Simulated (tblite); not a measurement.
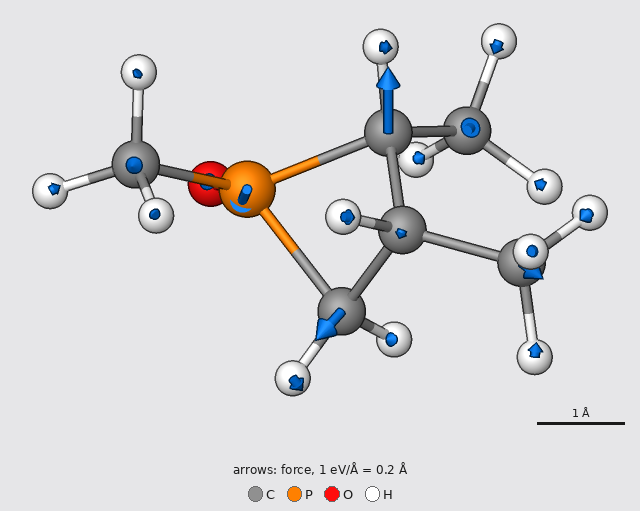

Starting geometry of C$_{6}$H$_{13}$OP with the computed forces as blue arrows. The picture is a ball-and-stick view, seen from a free direction.

The calculation used tblite, GFN2-xTB geometry optimisation, gas phase. 

Is this structure relaxed? If not, where do the atoms go?

It isn't relaxed: the largest force vector, on a C atom, is 4.15 eV/Å. The final displacements have little in common with the starting forces (cosine between the two patterns 0.18). Over 201 geometry steps the energy falls by 112.4 kJ/mol. An H atom moves most after the best rigid fit: 1.52 Å. Largest moves by element: H 1.52 Å, C 0.36 Å, O 0.25 Å, P 0.17 Å. Some distances before and after: C–P 1.800 → 1.865 Å, C–C 1.495 → 1.553 Å, C–C 1.486 → 1.519 Å, C–H 1.122 → 1.094 Å. Bond angles that change, for instance: P–C–H 109.9° → 119.7°, H–C–H 117.0° → 108.8°, C–C–C 90.0° → 98.2°. Groups turn about C–C by about 70°, C–C by about 50°, C–P by about 30°.
